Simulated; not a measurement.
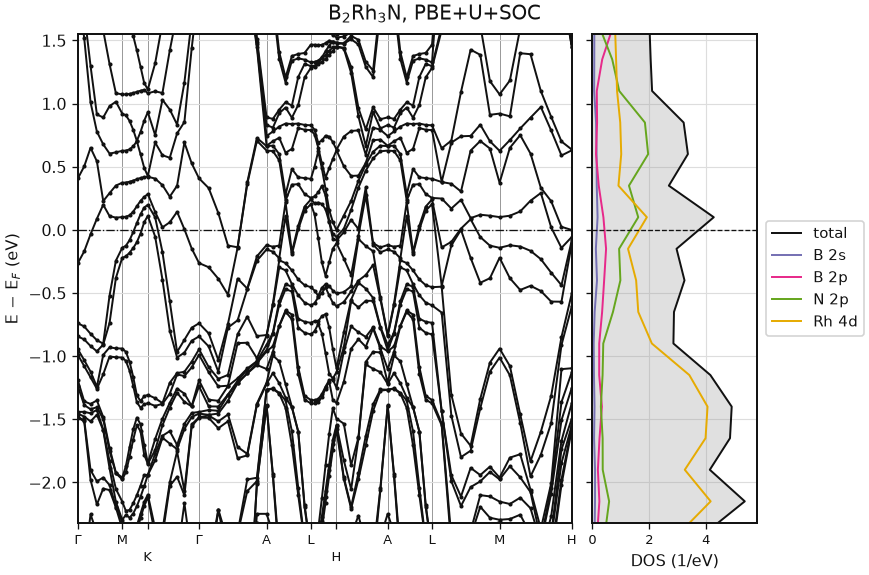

Band structure and density of states. Energies are counted from the Fermi level. The path runs straight from each named point to the next. The partial curves are projected on Löwdin-orthogonalised atomic shells.

System: B₂Rh₃N, space group P6/mmm, 6 atoms in the cell, a structure borrowed from another compound.

DFT with PBE, PAW plane waves, spin-orbit coupling, Ueff = 3.22 eV on Rh d, 6×6×9 k mesh, 420 eV cutoff, Fermi-Dirac smearing of 0.14 eV.

**Is there a gap at the Fermi level?**

A metal: 4 spinor bands cross the Fermi level along this path.

**Which states dominate at the Fermi level?**

By projected weight, the states within 0.3 eV of the Fermi level are Rh 4d (45 %), N 2p (35 %) and B 2p (10 %).

**By band count a gap could open at this filling. What closes it?**

The last band that the electron count would fill rises to 0.34 eV above the Fermi level between H and A, leaving holes there, and the next band dips to 0.51 eV below it between Γ and A, holding electrons: an overlap of 0.85 eV.

**Which levels at M lie nearest to the Fermi level?**

At M the nearest levels lie 0.14 eV below and 0.10 eV above the Fermi level.

**What is the density of states at the Fermi level?**

The density of states at the Fermi level is about 3.6 per eV and cell (mean within 0.25 eV), or 0.6 per atom.

The run is magnetic, with a net spin moment of 0.7 μB a cell, so time reversal doesn't pair the spinor levels. The structure was built from a prototype or by substitution, so it need not be a known phase. The cell is at 120 GPa in this functional.

Timing: the run behind this (6 atoms in its input) needed 3.3 min of wall time on 2 threads of Intel Xeon Platinum 8488C (Sapphire Rapids). The command was `dft run input.yaml --threads 2 --pin off --max-ram 5120MiB --backend cpu --events-out ev --progress --plain --runs-dir out`. The host was shared, and the program was a development build.
